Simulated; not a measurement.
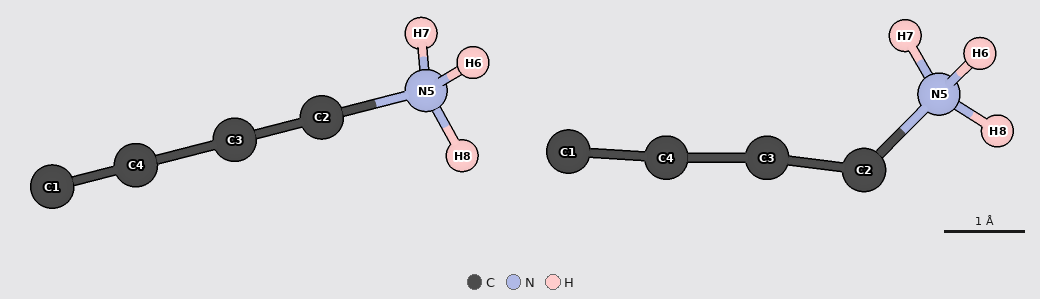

Two geometries of C4H3N, drawn at one scale. One is the start of a relaxation, the other its converged end. A ball-and-stick model, seen at a tilt.

Level of theory: RKS PBE-D4/def2-SVP. Set-up: force threshold 0.03 eV/Å; at most 250 steps.

Which geometry has the lower energy?

The right one is the relaxed one. The atom that moves furthest after the best rigid fit is C2 (0.72 Å). Largest moves by element: C 0.72 Å, H 0.47 Å, N 0.11 Å. Near-neighbour distances that change, for instance: C1–C4 1.155 → 1.288 Å, C2–C3 1.205 → 1.278 Å, C3–C4 1.367 → 1.330 Å, N5–H7 1.020 → 1.047 Å. Bond angles that change, for instance: C3–C2–N5 180.0° → 130.2°, C2–C3–C4 180.0° → 173.1°, C2–N5–H7 110.6° → 114.5°. After 15 accepted moves (16 points after the start) the energy has fallen by 25.6 kcal/mol. Largest force component: 11 eV/Å at the start, 0.024 eV/Å at the end. The line search rejected the trial step at point 4 of the run, counted from 0. The forces were under the threshold at step 5 (counted from 0), but the run went on from there.

The run behind this (8 atoms in its input) took 27 s of wall time on 2 threads of Intel Xeon Platinum 8259CL. Launch command: `dft run in.yaml --threads 2 --pin off --events-out ev --progress --plain --max-ram 4352MiB`. The host was shared with other jobs. The program was a development build.
